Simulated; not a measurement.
# Dielectric response of NaI (001) films

How well do thin rocksalt NaI (001) films screen a perpendicular field?

Calculated with an electronic-structure code; plane-wave DFT, PBEsol, built-in PAW, in the first sound run; inputs show where later runs differ.

## 1. The structure

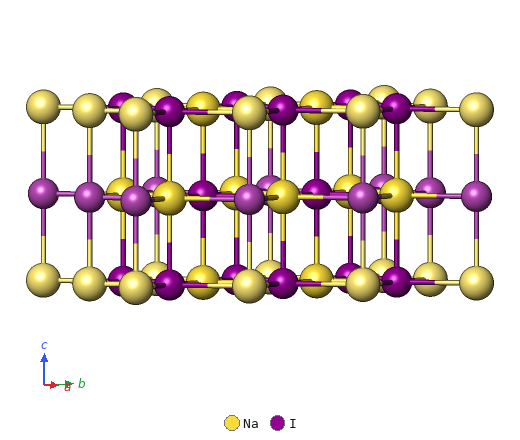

The starting structure, seen from the side, with the c axis up (sodium yellow, iodine purple). 1×2×1 cells are drawn. Some periodic images of atoms are drawn too.

The cell holds 6 atoms: 3 Na and 3 I. Its edges and angles: a = 4.575 Å, b = 4.575 Å, c = 24.470 Å, α = 90.0°, β = 90.0°, γ = 90.0°. It derives from NaI (rocksalt NaI). Vacuum lies along c.

## 2. Relaxing the film, 6 atoms, units 3

The structure is relaxed first, because levels and dipoles at a surface follow the positions of the outer atoms.

The input, input.yaml:

```yaml
crystal:
  lattice:
    - [4.57498087, 0.0, 0.0]
    - [0.0, 4.57498087, 0.0]
    - [0.0, 0.0, 24.47]
  atoms:
    - { symbol: Na, position: [0.5, 0.5, 0.3677973028] }
    - { symbol: I, position: [0.0, 0.0, 0.3677973028] }
    - { symbol: Na, position: [0.0, 0.0, 0.5] }
    - { symbol: I, position: [0.5, 0.5, 0.5] }
    - { symbol: Na, position: [0.5, 0.5, 0.6322026972] }
    - { symbol: I, position: [0.0, 0.0, 0.6322026972] }
kpoints:
  mp_grid: { grid: [6, 6, 1] }
hamiltonian:
  xc: pbesol
scf:
  occupations: { method: fixed }
  convergence: { dr2_threshold: 1.0e-09 }
efield:
  axis: 3
  dipole_correction: true
  ramp_position: 0.97
  ramp_width: 0.06
relax:
  f_tol: 0.003
  max_steps: 100
output:
  write_potential: true
  write_density: true
  volumetric_format: npy
```

On the command line:

```sh
$ dft run input.yaml --threads 4 --pin off --max-ram 12288MiB --backend cpu --events-out ev --progress --plain --runs-dir out
```

Numbers of over 12 decimals in the logs are rounded to 6 here.

Output:

```text
Engine: dft, aarch64-unknown-linux-gnu
Pseudopotentials: kind: paw
Pseudopotential: Na, paw, valence charge 9, recommended cutoff 420 eV (normal), Na.paw
Pseudopotential: I, paw, valence charge 17, recommended cutoff 420 eV (normal), I.paw
Functional definition: PBEsol
  exchange = pbesol_x
  correlation = pbesol_c
Crystal: 6 atoms, lattice volume = 512.168 Å³
Basis set: ecut = 420 eV, 10041 PW (Γ), exchange–correlation on 64×64×360 points (8 copies of the dense FFT grid, shifted against one another)
Bands: 47, of which v1, the nominal top of the filled ones, is band 39 counted from 1 (38 counted from 0)
Symmetry: 8 space group operations
k-points: 10 of 36
Non-local potential: Na, projectors of the file, l = 0: 3, l = 1: 2, l = 2: 1
Non-local potential: I, projectors of the file, l = 0: 2, l = 1: 2, l = 2: 2, l = 3: 2
PAW form: soft (Blöchl's): semilocal exchange-correlation on the pseudo side does not see the compensation charge
PAW frozen core: Na, regenerated for the run's functional, and the local potential with it (the file was generated under x = pbe(κ = 0.804, μ = 0.219515), c = pbe(β = 0.066725))
PAW frozen core: I, regenerated for the run's functional, and the local potential with it (the file was generated under x = pbe(κ = 0.804, μ = 0.219515), c = pbe(β = 0.066725))
PAW one-centre angular grid: Na, 110 points (default); XC on 64 Gauss nodes
PAW one-centre angular grid: I, 590 points (default); XC on 64 Gauss nodes
Initial density: superposition of atomic densities (neutral atoms: chi_scale 0, normalization atom), corrected by the library's trained network
Initial wavefunctions: pseudopotential atomic-orbital guess
Functional: x = pbesol(κ = 0.804, μ = 0.123457), c = pbesol(β = 0.046)
SCF iter   1: F=—  HF=-26731.696663 eV  |F-HF|=—  |Δ(HF+E_count)|=         —  Δρ=1.45e-3  dr2=1.06e-2  ethr=1.77e-3  p=0.000 e·Å  D=5.28e-14 V/Å  ΔV_dip=-0.00 eV  dr2_dipole=1.72e-10  V_vac-E_F(+/−)=5.84/5.84 eV  ⟨swp⟩=6.6  Hψ=1823  notcnv=0  defer=54
efield: sawtooth ramp at fractional position 0.9700 (set: `efield.ramp_position`, or a place that a band, a saddle search or an elastic batch's reference lends), width 0.0600; the density the first Hamiltonian is built on has a dipole p = 0.000 e·Å; the dipole correction subtracts the counter field D = 5.28e-14 V/Å, which shifts the + side's vacuum level by -0.00 eV against the − side's; the planar-averaged density in the ramp window peaks in size at 1.3e-5 e/Å³
preconditioner: auto → Resta (q_TF=auto, 1.994 Å⁻¹)  ε∞=1.7  [insulator: Δε(μ)=3.634 eV  Ē_g=9.369 eV  n_scr=70 (ndim 8)  ℏωp=8.0 eV  f_vac=0.591  ε∞_Penn≈1.7  vacuum switching on, ρ_ref=6.4e-3 e/Å³]
SCF iter   2: F=—  HF=-26731.694514 eV  |F-HF|=—  |Δ(HF+E_count)|=   2.15e-3  Δρ=5.38e-4  dr2=1.49e-3  ethr=1.36e-5  p=0.000 e·Å  D=3.13e-6 V/Å  ΔV_dip=-0.00 eV  dr2_dipole=1.84e-10  V_vac-E_F(+/−)=5.75/5.75 eV  ⟨swp⟩=4.4  Hψ=1101  notcnv=0  defer=60
density mixer auto → msr1: gapped (density of states about μ 0.00 of a free-electron gas's, 70 screened modes)
SCF iter   3: F=—  HF=-26731.695183 eV  |F-HF|=—  |Δ(HF+E_count)|=   6.69e-4  Δρ=1.81e-4  dr2=1.68e-4  ethr=1.91e-6  p=-0.000 e·Å  D=-2.26e-6 V/Å  ΔV_dip=0.00 eV  dr2_dipole=1.18e-10  V_vac-E_F(+/−)=5.72/5.72 eV  ⟨swp⟩=2.8  Hψ=602  notcnv=0  defer=60
SCF iter   4: F=—  HF=-26731.695376 eV  |F-HF|=—  |Δ(HF+E_count)|=   1.93e-4  Δρ=4.22e-5  dr2=1.58e-5  ethr=2.16e-7  p=0.000 e·Å  D=2.76e-6 V/Å  ΔV_dip=-0.00 eV  dr2_dipole=1.64e-10  V_vac-E_F(+/−)=5.69/5.69 eV  ⟨swp⟩=3.1  Hψ=703  notcnv=0  defer=60
SCF iter   5: F=—  HF=-26731.695386 eV  |F-HF|=—  |Δ(HF+E_count)|=   9.45e-6  Δρ=9.20e-6  dr2=4.70e-7  ethr=2.02e-8  p=-0.000 e·Å  D=-8.39e-7 V/Å  ΔV_dip=0.00 eV  dr2_dipole=2.27e-11  V_vac-E_F(+/−)=5.69/5.69 eV  ⟨swp⟩=2.0  Hψ=705  notcnv=0  defer=60
SCF iter   6: F=—  HF=-26731.695507 eV  |F-HF|=—  |Δ(HF+E_count)|=   1.21e-4  Δρ=3.01e-6  dr2=3.29e-8  ethr=6.03e-10  p=0.000 e·Å  D=8.54e-7 V/Å  ΔV_dip=-0.00 eV  dr2_dipole=1.06e-11  V_vac-E_F(+/−)=5.69/5.69 eV  ⟨swp⟩=2.2  Hψ=764  notcnv=0  defer=59
SCF iter   7: F=—  HF=-26731.695507 eV  |F-HF|=—  |Δ(HF+E_count)|=   2.58e-7  Δρ=5.34e-7  dr2=1.35e-9  ethr=4.22e-11  p=-0.000 e·Å  D=-2.99e-7 V/Å  ΔV_dip=0.00 eV  dr2_dipole=2.29e-12  V_vac-E_F(+/−)=5.69/5.69 eV  ⟨swp⟩=2.0  Hψ=831  notcnv=0  defer=59
SCF iter   8: F=-26731.695507 eV  HF=-26731.695507 eV  |F-HF|=2.88e-9  |Δ(HF+E_count)|=   2.00e-8  Δρ=1.14e-7  dr2=1.03e-10  ethr=1.28e-12  p=0.000 e·Å  D=3.04e-7 V/Å  ΔV_dip=-0.00 eV  dr2_dipole=2.39e-12  V_vac-E_F(+/−)=5.69/5.69 eV  ⟨swp⟩=7.4  Hψ=2369  notcnv=0
SCF 1 converged in 8 iterations: F = -26731.695507 eV  dr2 = 1.03e-10
  greatest PAW one-centre occupation: 0.999 electrons in one spin orbital (limit 2), on the Na atom at site 4 (counted from 0), in its partial waves of l = 0
relax step   1: F+E_penalty+E_count = -26731.69550710 eV  Δ(F+E_penalty+E_count) = +0.000e0 eV  max|allowed force component| = 1.631e-1 eV/Å  Δτ_max = 0.0000 Å  (8 SCF iters, accepted)
Initial density: handed on by an earlier stage of this run
Initial wavefunctions: those handed on with the density
iter 1 solved again at ethr=7.28e-6 eV; its pass at ethr=3.10e-3 eV (dr2=5.68e-3 eV) is discarded
SCF iter   1: F=—  HF=-26731.714016 eV  |F-HF|=—  |Δ(HF+E_count)|=         —  Δρ=3.10e-4  dr2=5.30e-3  ethr=7.28e-6  p=0.000 e·Å  D=3.04e-7 V/Å  ΔV_dip=-0.00 eV  dr2_dipole=2.18e-12  V_vac-E_F(+/−)=5.71/5.71 eV  ⟨swp⟩=3.5  Hψ=1626  notcnv=0  defer=58
efield: sawtooth ramp at fractional position 0.9700 (set: `efield.ramp_position`, or a place that a band, a saddle search or an elastic batch's reference lends), width 0.0600; the density the first Hamiltonian is built on has a dipole p = 0.000 e·Å; the dipole correction subtracts the counter field D = 3.04e-7 V/Å, which shifts the + side's vacuum level by -0.00 eV against the − side's; the planar-averaged density in the ramp window peaks in size at 5.4e-6 e/Å³
preconditioner: auto → Resta (q_TF=auto, 1.994 Å⁻¹)  ε∞=1.7  [insulator: Δε(μ)=3.673 eV  Ē_g=9.386 eV  n_scr=70 (ndim 8)  ℏωp=8.0 eV  f_vac=0.593  ε∞_Penn≈1.7  vacuum switching on, ρ_ref=6.4e-3 e/Å³]
SCF iter   2: F=—  HF=-26731.713711 eV  |F-HF|=—  |Δ(HF+E_count)|=   3.06e-4  Δρ=2.41e-4  dr2=6.31e-4  ethr=6.79e-6  p=-0.000 e·Å  D=-6.94e-8 V/Å  ΔV_dip=0.00 eV  dr2_dipole=3.41e-13  V_vac-E_F(+/−)=5.82/5.82 eV  ⟨swp⟩=4.2  Hψ=593  notcnv=0  defer=60  κ⁻¹=1.0e0(r=1)
density mixer auto → broyden: gapped, where msr1 would fit the directions that read negative (density of states about μ 0.00 of a free-electron gas's, 70 screened modes)
[...]
density mixer auto → broyden: gapped, where msr1 would fit the directions that read negative (density of states about μ 0.00 of a free-electron gas's, 70 screened modes)
SCF iter   3: F=—  HF=-26731.718037 eV  |F-HF|=—  |Δ(HF+E_count)|=   2.78e-4  Δρ=6.66e-5  dr2=3.17e-5  ethr=5.48e-7  p=0.000 e·Å  D=2.72e-7 V/Å  ΔV_dip=-0.00 eV  dr2_dipole=1.08e-12  V_vac-E_F(+/−)=5.95/5.95 eV  ⟨swp⟩=3.3  Hψ=623  notcnv=0  defer=60  κ⁻¹=7.0e-2(r=2)
SCF iter   4: F=—  HF=-26731.718051 eV  |F-HF|=—  |Δ(HF+E_count)|=   1.37e-5  Δρ=1.78e-5  dr2=1.75e-6  ethr=4.06e-8  p=0.000 e·Å  D=6.43e-7 V/Å  ΔV_dip=-0.00 eV  dr2_dipole=2.54e-13  V_vac-E_F(+/−)=5.96/5.96 eV  ⟨swp⟩=2.0  Hψ=640  notcnv=0  defer=59  κ⁻¹=6.2e-3(r=3)
SCF iter   5: F=—  HF=-26731.718180 eV  |F-HF|=—  |Δ(HF+E_count)|=   1.29e-4  Δρ=6.42e-6  dr2=1.72e-7  ethr=2.24e-9  p=0.000 e·Å  D=5.08e-7 V/Å  ΔV_dip=-0.00 eV  dr2_dipole=4.93e-14  V_vac-E_F(+/−)=5.96/5.96 eV  ⟨swp⟩=2.0  Hψ=596  notcnv=0  defer=57  κ⁻¹=5.4e-4(r=4)
SCF iter   6: F=—  HF=-26731.718180 eV  |F-HF|=—  |Δ(HF+E_count)|=   4.95e-7  Δρ=1.69e-6  dr2=1.14e-8  ethr=2.21e-10  p=0.000 e·Å  D=5.76e-7 V/Å  ΔV_dip=-0.00 eV  dr2_dipole=1.02e-14  V_vac-E_F(+/−)=5.96/5.96 eV  ⟨swp⟩=2.0  Hψ=573  notcnv=0  defer=57  κ⁻¹=2.9e-5(r=5)
SCF iter   7: F=-26731.718180 eV  HF=-26731.718180 eV  |F-HF|=8.34e-9  |Δ(HF+E_count)|=   1.54e-8  Δρ=4.14e-7  dr2=8.13e-10  ethr=1.28e-12  p=0.000 e·Å  D=5.40e-7 V/Å  ΔV_dip=-0.00 eV  dr2_dipole=4.86e-13  V_vac-E_F(+/−)=5.96/5.96 eV  ⟨swp⟩=6.0  Hψ=2664  notcnv=0
SCF 3 converged in 7 iterations: F = -26731.718180 eV  dr2 = 8.13e-10
  greatest PAW one-centre occupation: 0.999 electrons in one spin orbital (limit 2), on the Na atom at site 0 (counted from 0), in its partial waves of l = 0
relax step   3: F+E_penalty+E_count = -26731.71818002 eV  Δ(F+E_penalty+E_count) = -4.116e-3 eV  max|allowed force component| = 1.561e-2 eV/Å  Δτ_max = 0.0733 Å  (7 SCF iters, accepted)
SCF iter   1: F=—  HF=-26731.718253 eV  |F-HF|=—  |Δ(HF+E_count)|=         —  Δρ=8.95e-5  dr2=7.09e-5  ethr=7.90e-7  p=0.000 e·Å  D=5.40e-7 V/Å  ΔV_dip=-0.00 eV  dr2_dipole=4.37e-12  V_vac-E_F(+/−)=5.96/5.96 eV  ⟨swp⟩=6.1  Hψ=1291  notcnv=0  defer=60
efield: sawtooth ramp at fractional position 0.9700 (set: `efield.ramp_position`, or a place that a band, a saddle search or an elastic batch's reference lends), width 0.0600; the density the first Hamiltonian is built on has a dipole p = 0.000 e·Å; the dipole correction subtracts the counter field D = 5.40e-7 V/Å, which shifts the + side's vacuum level by -0.00 eV against the − side's; the planar-averaged density in the ramp window peaks in size at 5.3e-6 e/Å³
preconditioner: auto → Resta (q_TF=auto, 1.994 Å⁻¹)  ε∞=1.7  [insulator: Δε(μ)=3.730 eV  Ē_g=9.418 eV  n_scr=70 (ndim 8)  ℏωp=8.0 eV  f_vac=0.594  ε∞_Penn≈1.7  vacuum switching on, ρ_ref=6.4e-3 e/Å³]
SCF iter   2: F=—  HF=-26731.718261 eV  |F-HF|=—  |Δ(HF+E_count)|=   7.80e-6  Δρ=4.39e-5  dr2=1.43e-5  ethr=9.09e-8  p=0.000 e·Å  D=1.51e-8 V/Å  ΔV_dip=-0.00 eV  dr2_dipole=1.28e-13  V_vac-E_F(+/−)=5.96/5.96 eV  ⟨swp⟩=2.0  Hψ=633  notcnv=0  defer=60  κ⁻¹=1.0e0(r=1)
density mixer auto → broyden: gapped, where msr1 would fit the directions that read negative (density of states about μ 0.00 of a free-electron gas's, 70 screened modes)
SCF iter   3: F=—  HF=-26731.718266 eV  |F-HF|=—  |Δ(HF+E_count)|=   5.28e-6  Δρ=2.11e-5  dr2=3.19e-6  ethr=1.84e-8  p=0.000 e·Å  D=1.25e-7 V/Å  ΔV_dip=-0.00 eV  dr2_dipole=1.41e-13  V_vac-E_F(+/−)=5.95/5.95 eV  ⟨swp⟩=2.0  Hψ=526  notcnv=0  defer=60  κ⁻¹=1.2e-1(r=2)
SCF iter   4: F=—  HF=-26731.718386 eV  |F-HF|=—  |Δ(HF+E_count)|=   1.20e-4  Δρ=4.33e-6  dr2=1.20e-7  ethr=4.09e-9  p=0.000 e·Å  D=3.19e-9 V/Å  ΔV_dip=-0.00 eV  dr2_dipole=2.74e-15  V_vac-E_F(+/−)=5.95/5.95 eV  ⟨swp⟩=2.0  Hψ=617  notcnv=0  defer=60  κ⁻¹=5.6e-3(r=3)
SCF iter   5: F=—  HF=-26731.718386 eV  |F-HF|=—  |Δ(HF+E_count)|=   2.21e-7  Δρ=1.21e-6  dr2=7.13e-9  ethr=1.54e-10  p=0.000 e·Å  D=1.82e-8 V/Å  ΔV_dip=-0.00 eV  dr2_dipole=1.39e-15  V_vac-E_F(+/−)=5.95/5.95 eV  ⟨swp⟩=2.0  Hψ=601  notcnv=0  defer=60  κ⁻¹=2.1e-4(r=4)
SCF iter   6: F=-26731.718386 eV  HF=-26731.718386 eV  |F-HF|=1.23e-9  |Δ(HF+E_count)|=   4.80e-8  Δρ=3.09e-7  dr2=4.70e-10  ethr=1.28e-12  p=0.000 e·Å  D=2.94e-9 V/Å  ΔV_dip=-0.00 eV  dr2_dipole=4.45e-13  V_vac-E_F(+/−)=5.95/5.95 eV  ⟨swp⟩=8.0  Hψ=2533  notcnv=0
SCF 4 converged in 6 iterations: F = -26731.718386 eV  dr2 = 4.70e-10
relax step   4: F+E_penalty+E_count = -26731.71838581 eV  Δ(F+E_penalty+E_count) = -2.058e-4 eV  max|allowed force component| = 1.057e-3 eV/Å  Δτ_max = 0.0138 Å  (6 SCF iters, accepted)
NSCF: frozen V_eff on 10 k-points
the band table was solved once a step of the walk had ended and its energy, with any forces and stress, was formed, with the checks that follow a solve (3008 applications of the Hamiltonian). They found nothing against the state; the energy, forces and stress were not computed again (output.eigenvalues in the input reference)
SCF converged after 6 iterations
Stability not checked: this state was not tested for a lower state beside it, because the mixer in use, unlike msr1, does not test its closes by its own steps (another_mixer; see scf.mixing.algorithm and scf.lower_state_search)
Free energy (F): -26731.718386 eV
Harris-Foulkes:  -26731.718386 eV  (|F-HF|=1.23e-9)
Internal energy: -26731.718386 eV  (E = F + TS)
E sigma→0 (E₀):  -26731.718386 eV
Fermi energy:    -2.432669 eV
Dipole field:    D = -0.000001 V/Å  (p = -0.000002 e·Å, saw-weighted, corrected)
Work function:   Φ+ = 5.9514 eV   Φ− = 5.9514 eV
Levels:          The Fermi level and band energies are counted from a zero that moves with the ramp; work functions are not
--- Per-component energies (eV) ---
  E_band       = -2256.403231
  E_kinetic    = 929.755126
  E_local      = -52154.154127  (includes V_loc(G=0)·N_el)
  E_nonlocal   = 82.874304
  E_hartree    = 25395.708116
  E_xc         = -496.052566
  E_vxc        = -533.411188  (∫ρ·V_xc dr)
  E_paw        = -14972.731125  (= ΣΔE_a)
  E_vpaw       = -1372.884457  (= ΣTr[D̂ρ^β])
  E_aug_tail   = -0.000038  (compensation charges beyond the density's cutoff)
  E_efield     = 0.000000  (sawtooth field / dipole correction)
  E_vefield    = 0.000000  (∫n·V_field dr)
  E_ewald      = 14481.481417
  E_core_change = 1.400508  (= ΣΔE_core)
  E_smearing   = -0.000000  (= −TS)
  E_closure    = -0.000000  (closes the sum)
  Σ components = -26731.718386   (vs F -26731.718386, Δ=0.00e0)
--- Forces (eV/Å), atoms counted from 1 ---
  atom   1  Na     0.00000000     0.00000000     0.00105751
  atom   2  I      0.00000000     0.00000000     0.00008734
  atom   3  Na     0.00000000     0.00000000     0.00000022
  atom   4  I     -0.00000000     0.00000000    -0.00000165
  atom   5  Na     0.00000000     0.00000000    -0.00105616
  atom   6  I     -0.00000000     0.00000000    -0.00008720
  max |Σ_I F_I| component: 6.17e-8 eV/Å
--- Band table (eV; the first three rows and the last of 10) ---
  k-point 0: bands = [... 35 lower, -2.6433, -2.6297, -2.4327, -2.4327, 1.2975, 1.9705, 2.4308, 3.2707, ... 4 higher]
  k-point 1: bands = [... 35 lower, -2.7263, -2.6134, -2.5241, -2.4384, 1.8326, 2.2528, 2.7594, 3.4113, ... 4 higher]
  k-point 2: bands = [... 35 lower, -2.7004, -2.6774, -2.5515, -2.4733, 2.6401, 2.8000, 2.9540, 3.7316, ... 4 higher]
  k-point 9: bands = [... 35 lower, -3.2822, -3.2822, -2.8841, -2.7711, 2.1544, 2.7001, 2.7288, 3.5279, ... 4 higher]
--- Relaxed structure (4 steps of the walk, 4 accepted, 0 SCFs on fresh bases) ---
  F+E_penalty+E_count = -26731.71838581 eV   max|allowed force component| = 1.057e-3 eV/Å
  atoms:
    - { symbol: Na, position: [0.500000, 0.500000, 0.373137] }
    - { symbol: I, position: [0, 0.0, 0.367676] }
    - { symbol: Na, position: [0, 0.0, 0.500000] }
    - { symbol: I, position: [0.500000, 0.500000, 0.500000] }
    - { symbol: Na, position: [0.500000, 0.500000, 0.626863] }
    - { symbol: I, position: [0, 0.0, 0.632324] }
```

Run time: 18 s. Hardware: 4 threads of Arm Neoverse V1, shared host; peak memory 0.9 GiB.

The steps of the relaxation:

```csv
step,energy less that of the first step (eV),largest force component (eV/Å)
1,0.0000,0.1631
2,-0.0186,0.0731
3,-0.0227,0.0156
4,-0.0229,0.0011
```

The run keeps the 8 symmetry operations that it works with, so distortions that break them were not tested.

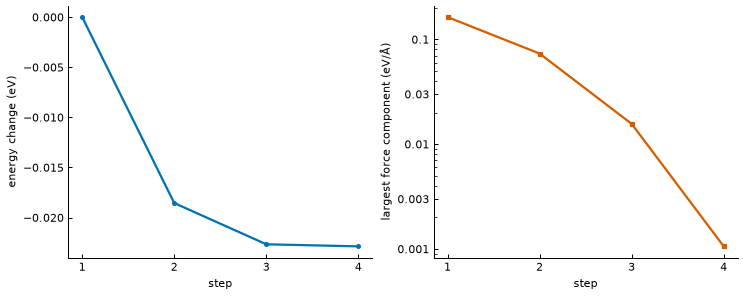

Energy and largest force along the relaxation.

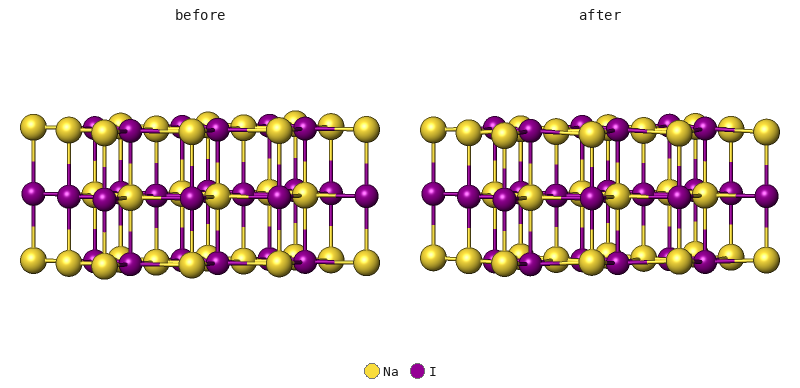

The structure before and after the relaxation, drawn at the same scale.

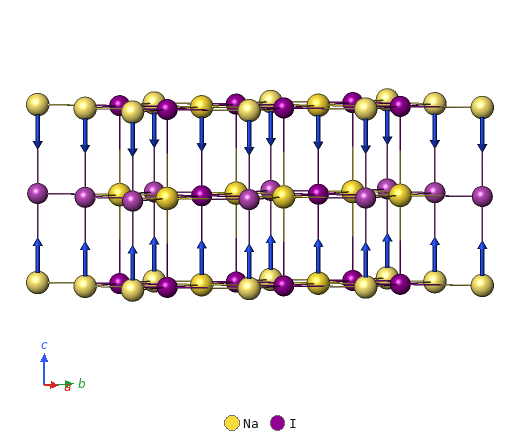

Displacements in the relaxation, exaggerated; the longest in the cell stands for 0.13 Å. 1×2×1 cells are drawn. Some periodic images of atoms are drawn too.

The atoms that moved most (Å):

```
atom     dx     dy      dz  length
 Na5  0.000  0.000  -0.131   0.131
 Na1  0.000  0.000   0.131   0.131
```

Final coordinates:

```xyz
6
Lattice="4.5750 0.0000 0.0000 0.0000 4.5750 0.0000 0.0000 0.0000 24.4700" Properties=species:S:1:pos:R:3
Na    2.2875    2.2875    9.1307
I     0.0000    0.0000    8.9970
Na    0.0000    0.0000   12.2350
I     2.2875    2.2875   12.2350
Na    2.2875    2.2875   15.3393
I     0.0000    0.0000   15.4730
```

Numbers from this step:

| Item | Value |
| --- | --- |
| gap on the k-mesh | 3.730 eV |
| dipole along the normal | -1.58e-6 e·Å |
| ionisation energy, upper face | 5.951 eV |
| electron affinity, upper face | 2.221 eV |

Running mean over 3.235 Å of the planar mean; the ramp of the sawtooth is left out. Table of electron's electrostatic potential energy less the highest filled level by z:

```
z (Å)  electron's electrostatic potential energy less the highest filled level (eV)
    4                                                                          5.95
    6                                                                          5.85
    8                                                                          2.14
   10                                                                          1.29
   12                                                                          1.32
   14                                                                          1.18
   16                                                                          1.52
   18                                                                          5.58
   20                                                                          5.95
```

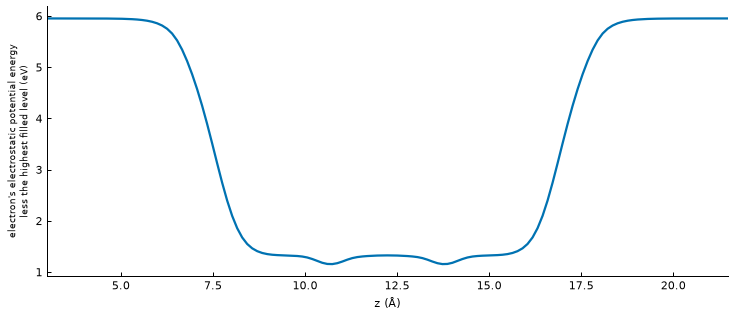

Electron's electrostatic potential energy less the highest filled level against z.

The relaxation took 4 steps and lowered the energy by 0.023 eV; the largest force on the free atoms ends at 0.0011 eV/Å.

The gap is 3.73 eV, with the valence edge 5.95 eV and the conduction edge 2.22 eV under the upper vacuum level.

(Continued in part 2 of 5.)

[Logs are printed without paths, hosts, clocks, repeated set-up lines and the standing remarks that a program may print on its own settings, such as how far it seeks lower states.]

[Hosts, paths, dates, database ids (printed as entryN), source tags and the programs' standing remarks are cut or masked in the printed files.]

[Maps of the electrostatic potential energy from the program leave out the sawtooth potential of an applied field or a dipole correction, so their vacuum need not be flat; planar profiles and work functions include it.]
